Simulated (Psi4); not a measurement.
# UHF/aug-cc-pVDZ run of C2F3 (trifluorovinyl radical)

What is the vertical ionisation energy of C2F3 (trifluorovinyl radical) at UHF/aug-cc-pVDZ? 

Program for the calculation: Psi4 1.11.

1 further run of the same task is left out (set aside as unsound or not needed).

## Step 1: The system as given

C2F3 has 5 atoms, charge 0, and is taken as a doublet. SMILES: `F[C]=C(F)F`. The shape is that of a PBE0-D4/def2-TZVP optimisation.

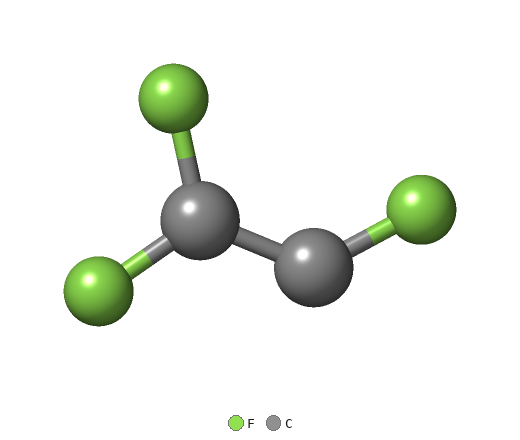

The structure, seen from a chosen angle (fluorine green, carbon grey).

## Step 2: Energy and forces at UHF/aug-cc-pVDZ

Input file calc.inp:

```
memory 2200 MB

molecule {
  0 2
  F      1.09173258    -1.95297526     2.85552735
  C      0.95797776     0.07339696     1.48479561
  C     -0.23905035     0.46838752    -0.64855401
  F     -1.60365938    -1.22921015    -1.85319772
  F     -0.20700060     2.64040093    -1.83855234
  units au
  symmetry c1
  no_reorient
  no_com
}

set reference uhf
set puream true
set e_convergence 1e-09
set d_convergence 1e-08
set scf_type pk
set maxiter 100

e, wfn = gradient('hf/aug-cc-pVDZ', return_wfn=True)
oeprop(wfn, 'LOWDIN_CHARGES', 'MULLIKEN_CHARGES', 'WIBERG_LOWDIN_INDICES', title='HF')
```

Started as:

```
psi4 calc.inp calc.out -n 1
```

calc.out:

```text
Psi4 1.11 release

gradient() will perform analytic gradient computation.

   => Loading Basis Set <=

    Name: AUG-CC-PVDZ
    Role: ORBITAL
    Keyword: BASIS

         ---------------------------------------------------------
                                   SCF
                              UHF Reference
                        1 Threads,   2098 MiB Core
         ---------------------------------------------------------

  ==> Geometry <==

    Molecular point group: c1
    Full point group: C1

    Geometry (in Bohr), charge = 0, multiplicity = 2:

       Center              X                  Y                   Z               Mass
    ------------   -----------------  -----------------  -----------------  -----------------
         F            1.091732580000    -1.952975260000     2.855527350000    18.998403162730
         C            0.957977760000     0.073396960000     1.484795610000    12.000000000000
         C           -0.239050350000     0.468387520000    -0.648554010000    12.000000000000
         F           -1.603659380000    -1.229210150000    -1.853197720000    18.998403162730
         F           -0.207000600000     2.640400930000    -1.838552340000    18.998403162730

  Running in c1 symmetry.

  Rotational constants: A =      0.37768  B =      0.12625  C =      0.09462 [cm^-1]
  Rotational constants: A =  11322.45418  B =   3784.95255  C =   2836.68485 [MHz]
  Nuclear repulsion =  163.403943947903571

  Charge       = 0
  Multiplicity = 2
  Electrons    = 39
  Nalpha       = 20
  Nbeta        = 19

  ==> Algorithm <==

  SCF Algorithm Type is PK.
  DIIS enabled.
  MOM disabled.
  Fractional occupation disabled.
  Guess Type is SAD.
  Energy threshold   = 1.00e-09
  Density threshold  = 1.00e-08
  Integral threshold = 1.00e-12

  ==> Primary Basis <==

  Basis Set: AUG-CC-PVDZ
    Blend: AUG-CC-PVDZ
    Number of shells: 45
    Number of basis functions: 115
    Number of Cartesian functions: 125
    Spherical Harmonics?: true
    Max angular momentum: 2

  ==> Integral Setup <==

  Using in-core PK algorithm.
   Calculation information:
      Number of atoms:                   5
      Number of AO shells:              45
      Number of primitives:            125
      Number of atomic orbitals:       125
      Number of basis functions:       115

      Integral cutoff                 1.00e-12
      Number of threads:                 1

  Performing in-core PK
  Using 44495570 doubles for integral storage.
  We computed 515743 shell quartets total.
  Whereas there are 536130 unique shell quartets.

  ==> DiskJK: Disk-Based J/K Matrices <==

    J tasked:                  Yes
    K tasked:                  Yes
    wK tasked:                  No
    Memory [MiB]:             1573
    Schwarz Cutoff:          1E-12

  Minimum eigenvalue in the overlap matrix is 1.1975616140E-04.
  Reciprocal condition number of the overlap matrix is 1.6802710880E-05.
    Using symmetric orthogonalization.

  ==> Pre-Iterations <==

  SCF Guess: Superposition of Atomic Densities via on-the-fly atomic UHF (no occupation information).

   -------------------------
    Irrep   Nso     Nmo
   -------------------------
     A        115     115
   -------------------------
    Total     115     115
   -------------------------

  ==> Iterations <==

                        Total Energy        Delta E     RMS |[F,P]|

   @UHF iter SAD:  -373.27782137360532   -3.73278e+02   0.00000e+00
   @UHF iter   1:  -373.89382262543484   -6.16001e-01   3.14029e-03 DIIS/ADIIS
   @UHF iter   2:  -373.94891065269553   -5.50880e-02   1.51015e-03 DIIS/ADIIS
   @UHF iter   3:  -373.96118657824150   -1.22759e-02   4.82655e-04 DIIS/ADIIS
   @UHF iter   4:  -373.96430289074470   -3.11631e-03   1.82993e-04 DIIS/ADIIS
   @UHF iter   5:  -373.96535833500758   -1.05544e-03   1.34103e-04 DIIS/ADIIS
   @UHF iter   6:  -373.96610032912554   -7.41994e-04   1.16656e-04 DIIS/ADIIS
   @UHF iter   7:  -373.96690007894341   -7.99750e-04   1.03249e-04 DIIS/ADIIS
   @UHF iter   8:  -373.96844683587716   -1.54676e-03   6.78710e-05 DIIS
   @UHF iter   9:  -373.96908536870768   -6.38533e-04   1.79635e-05 DIIS
   @UHF iter  10:  -373.96908307825470    2.29045e-06   1.06151e-05 DIIS
   @UHF iter  11:  -373.96909189557738   -8.81732e-06   3.58597e-06 DIIS
   @UHF iter  12:  -373.96909219516857   -2.99591e-07   1.87045e-06 DIIS
   @UHF iter  13:  -373.96909228301087   -8.78423e-08   7.56312e-07 DIIS
   @UHF iter  14:  -373.96909229119285   -8.18198e-09   3.42947e-07 DIIS
   @UHF iter  15:  -373.96909229507907   -3.88621e-09   1.59049e-07 DIIS
   @UHF iter  16:  -373.96909229618836   -1.10930e-09   4.88611e-08 DIIS
   @UHF iter  17:  -373.96909229624441   -5.60476e-11   1.46122e-08 DIIS
   @UHF iter  18:  -373.96909229624674   -2.33058e-12   6.57960e-09 DIIS
  Energy and wave function converged.

  ==> Post-Iterations <==

   @Spin Contamination Metric:   1.872181139E-01
   @S^2 Expected:                7.500000000E-01
   @S^2 Observed:                9.372181139E-01
   @S   Expected:                5.000000000E-01
   @S   Observed:                5.000000000E-01

    Orbital Energies [Eh]
    ---------------------

    Alpha Occupied:

       1A    -26.385206     2A    -26.375135     3A    -26.374490
       4A    -11.439163     5A    -11.390525     6A     -1.725437
       7A     -1.708199     8A     -1.662630     9A     -1.109122
      10A     -0.910807    11A     -0.844391    12A     -0.830221
      13A     -0.783087    14A     -0.758986    15A     -0.751986
      16A     -0.708664    17A     -0.697596    18A     -0.682080
      19A     -0.515590    20A     -0.432171

    Alpha Virtual:

      21A      0.065627    22A      0.074089    23A      0.090458
      24A      0.098445    25A      0.119806    26A      0.124576
      27A      0.129127    28A      0.199223    29A      0.208276
      30A      0.245960    31A      0.258347    32A      0.273782
      33A      0.282887    34A      0.303403    35A      0.313241
      36A      0.328839    37A      0.346185    38A      0.347930
      39A      0.350235    40A      0.362059    41A      0.431766
      42A      0.448272    43A      0.453550    44A      0.484641
      45A      0.495650    46A      0.590366    47A      0.610227
      48A      0.629682    49A      0.635175    50A      0.668479
      51A      0.721173    52A      0.751801    53A      0.760537
      54A      0.788215    55A      0.863177    56A      0.901240
      57A      0.959193    58A      0.975923    59A      1.008903
      60A      1.028405    61A      1.072387    62A      1.226112
      63A      1.361656    64A      1.366570    65A      1.387201
      66A      1.433487    67A      1.435491    68A      1.461926
      69A      1.466758    70A      1.502195    71A      1.504158
      72A      1.544727    73A      1.568034    74A      1.644634
      75A      1.648005    76A      1.682670    77A      1.686126
      78A      1.741908    79A      1.759255    80A      1.792490
      81A      1.867713    82A      1.908431    83A      1.937831
      84A      2.006667    85A      2.026102    86A      2.045345
      87A      2.082066    88A      2.169950    89A      2.285883
      90A      2.305837    91A      2.390152    92A      2.463904
      93A      2.480663    94A      2.589287    95A      2.695886
      96A      2.908485    97A      2.968619    98A      3.429233
      99A      3.514243   100A      3.845596   101A      4.862223
     102A      4.871614   103A      4.888569   104A      4.900098
     105A      4.926510   106A      4.934054   107A      4.946821
     108A      4.963819   109A      4.978497   110A      4.981100
     111A      4.990270   112A      5.001208   113A      5.094489
     114A      5.112461   115A      5.217090

    Beta Occupied:

       1A    -26.377820     2A    -26.376358     3A    -26.374671
       4A    -11.450901     5A    -11.349915     6A     -1.728355
       7A     -1.687149     8A     -1.663013     9A     -1.072053
      10A     -0.894224    11A     -0.830461    12A     -0.808243
      13A     -0.799696    14A     -0.731571    15A     -0.716969
      16A     -0.715170    17A     -0.688765    18A     -0.680059
      19A     -0.408728

    Beta Virtual:

      20A      0.034016    21A      0.073630    22A      0.081519
      23A      0.095910    24A      0.108859    25A      0.120616
      26A      0.125616    27A      0.132717    28A      0.222861
      29A      0.228060    30A      0.249677    31A      0.258848
      32A      0.280068    33A      0.299894    34A      0.309862
      35A      0.313843    36A      0.329600    37A      0.342351
      38A      0.349897    39A      0.353693    40A      0.363583
      41A      0.436793    42A      0.459699    43A      0.465181
      44A      0.499602    45A      0.511198    46A      0.594969
      47A      0.623693    48A      0.635558    49A      0.644904
      50A      0.708394    51A      0.743951    52A      0.752217
      53A      0.780399    54A      0.794449    55A      0.888239
      56A      0.914574    57A      0.970916    58A      0.981452
      59A      1.011568    60A      1.033103    61A      1.099400
      62A      1.234429    63A      1.364955    64A      1.375120
      65A      1.378691    66A      1.436868    67A      1.442574
      68A      1.464867    69A      1.467668    70A      1.519056
      71A      1.526904    72A      1.553766    73A      1.579189
      74A      1.648076    75A      1.665106    76A      1.688103
      77A      1.690583    78A      1.756651    79A      1.775709
      80A      1.827444    81A      1.876556    82A      1.910360
      83A      1.946206    84A      2.022382    85A      2.030853
      86A      2.051540    87A      2.096957    88A      2.175341
      89A      2.290719    90A      2.312702    91A      2.408823
      92A      2.474543    93A      2.483714    94A      2.615244
      95A      2.702930    96A      2.913451    97A      2.986575
      98A      3.428446    99A      3.522448   100A      3.848947
     101A      4.870322   102A      4.875612   103A      4.895691
     104A      4.897575   105A      4.931838   106A      4.933547
     107A      4.951265   108A      4.960546   109A      4.981849
     110A      4.987329   111A      4.989098   112A      5.005818
     113A      5.098521   114A      5.114220   115A      5.218004

    Final Occupation by Irrep:
              A
    DOCC [    19 ]
    SOCC [     1 ]
    NA   [    20 ]
    NB   [    19 ]

  @UHF Final Energy:  -373.96909229624674

   => Energetics <=

    Nuclear Repulsion Energy =            163.4039439479035707
    One-Electron Energy =                -843.3064652558039143
    Two-Electron Energy =                 305.9334290116535726
    Total Energy =                       -373.9690922962467425

  UHF NO Occupations:
  HONO-2 :   18  A 1.9976723
  HONO-1 :   19  A 1.9064282
  HONO-0 :   20  A 1.0000000
  LUNO+0 :   21  A 0.0935718
  LUNO+1 :   22  A 0.0023277
  LUNO+2 :   23  A 0.0007658
  LUNO+3 :   24  A 0.0006382

Computation Completed

Properties will be evaluated at   0.000000,   0.000000,   0.000000 [a0]

Properties computed using the SCF density matrix

 Multipole Moments:

 ------------------------------------------------------------------------------------
     Multipole            Electronic (a.u.)      Nuclear  (a.u.)        Total (a.u.)
 ------------------------------------------------------------------------------------

 L = 1.  Multiply by 2.5417464519 to convert [e a0] to [Debye]
 Dipole X            :          2.2942166           -2.1567821            0.1374344
 Dipole Y            :          1.7393761           -1.6253534            0.1140226
 Dipole Z            :          2.6624358           -2.5085548            0.1538810
 Magnitude           :                                                    0.2357302

 ------------------------------------------------------------------------------------

	total time  =          5 seconds =       0.08 minutes

         ------------------------------------------------------------
                                   SCF GRAD
         ------------------------------------------------------------

  ==> Geometry <==

    Molecular point group: c1
    Full point group: C1

    Geometry (in Bohr), charge = 0, multiplicity = 2:

       Center              X                  Y                   Z               Mass
    ------------   -----------------  -----------------  -----------------  -----------------
         F            1.091732580000    -1.952975260000     2.855527350000    18.998403162730
         C            0.957977760000     0.073396960000     1.484795610000    12.000000000000
         C           -0.239050350000     0.468387520000    -0.648554010000    12.000000000000
         F           -1.603659380000    -1.229210150000    -1.853197720000    18.998403162730
         F           -0.207000600000     2.640400930000    -1.838552340000    18.998403162730

  Nuclear repulsion =  163.403943947903571

  ==> Basis Set <==

  Basis Set: AUG-CC-PVDZ
    Blend: AUG-CC-PVDZ
    Number of shells: 45
    Number of basis functions: 115
    Number of Cartesian functions: 125
    Spherical Harmonics?: true
    Max angular momentum: 2

  ==> DirectJKGrad: Integral-Direct SCF Gradients <==

    Gradient:                    1
    J tasked:                  Yes
    K tasked:                  Yes
    wK tasked:                  No
    Integrals threads:           1
    Schwarz Cutoff:          1E-12

  -Total Gradient:
     Atom            X                  Y                   Z
    ------   -----------------  -----------------  -----------------
       1        0.001744325775     0.002825908266     0.001160329713
       2       -0.007128261724    -0.004770854657    -0.008626815810
       3        0.010904338924     0.002563761632     0.015911324968
       4       -0.005654045870    -0.007482502600    -0.004732954419
       5        0.000133642895     0.006863687359    -0.003711884451

	total time  =          6 seconds =       0.10 minutes

Properties will be evaluated at   0.000000,   0.000000,   0.000000 [a0]

Properties computed using the HF density matrix

  Mulliken Charges: (a.u.)
   Center  Symbol    Alpha    Beta     Spin     Total
       1     F     4.77941  4.73571  0.04370 -0.51512
       2     C     3.69450  2.10242  1.59208  0.20307
       3     C     1.98701  2.63534 -0.64832  1.37765
       4     F     4.78886  4.76231  0.02655 -0.55118
       5     F     4.75021  4.76422 -0.01401 -0.51443

   Total alpha = 20.00000, Total beta = 19.00000, Total charge = -0.00000

  Lowdin Charges: (a.u.)
   Center  Symbol    Alpha    Beta     Spin     Total
       1     F     4.54665  4.39946  0.14719  0.05389
       2     C     3.47640  2.45285  1.02355  0.07075
       3     C     3.08361  3.21667 -0.13305 -0.30028
       4     F     4.45279  4.45871 -0.00592  0.08850
       5     F     4.44054  4.47231 -0.03177  0.08714

  Total alpha = 20.00000, Total beta = 19.00000, Total charge =  0.00000

  Wiberg Bond Indices using Orthogonal Lowdin Orbitals:

  Total Bond Index:
  Irrep: 1 Size: 5 x 5

                 1                   2                   3                   4                   5

    1     0.00000000000000     2.01560716289662     0.30813607747116     0.03659100521507     0.02803397508542
    2     2.01560716289662     0.00000000000000     1.99356544905822     0.28830949320843     0.29973657131211
    3     0.30813607747116     1.99356544905822     0.00000000000000     1.83112624487690     1.84634417546672
    4     0.03659100521507     0.28830949320843     1.83112624487690     0.00000000000000     0.18767970449486
    5     0.02803397508542     0.29973657131211     1.84634417546672     0.18767970449486     0.00000000000000

  Alpha Contribution:
  Irrep: 1 Size: 5 x 5

                 1                   2                   3                   4                   5

    1     0.00000000000000     1.03900025518236     0.15934400613339     0.01857919418612     0.01485236835289
    2     1.03900025518236     0.00000000000000     1.11339935504537     0.14614820840843     0.15556657793788
    3     0.15934400613339     1.11339935504537     0.00000000000000     0.90230430143311     0.91506196258313
    4     0.01857919418612     0.14614820840843     0.90230430143311     0.00000000000000     0.09429138113591
    5     0.01485236835289     0.15556657793788     0.91506196258313     0.09429138113591     0.00000000000000

  Beta Contribution:
  Irrep: 1 Size: 5 x 5

                 1                   2                   3                   4                   5

    1     0.00000000000000     0.97660690771426     0.14879207133777     0.01801181102895     0.01318160673253
    2     0.97660690771426     0.00000000000000     0.88016609401284     0.14216128480000     0.14416999337424
    3     0.14879207133777     0.88016609401284     0.00000000000000     0.92882194344378     0.93128221288359
    4     0.01801181102895     0.14216128480000     0.92882194344378     0.00000000000000     0.09338832335895
    5     0.01318160673253     0.14416999337424     0.93128221288359     0.09338832335895     0.00000000000000

  Atomic Valences:

 #  #
 Irrep: 1
      1:    2.388368220668280
      2:    4.597218676475381
      3:    5.979171946872993
      4:    2.343706447795260
      5:    2.361794426359116

    Psi4 run time: 0:00:11.55
```

It took 12 s on 1 thread of Intel Xeon 6975P-C (Granite Rapids), shared host; peak memory 0.53 GiB.

(Part 1 of 2 ends here.)
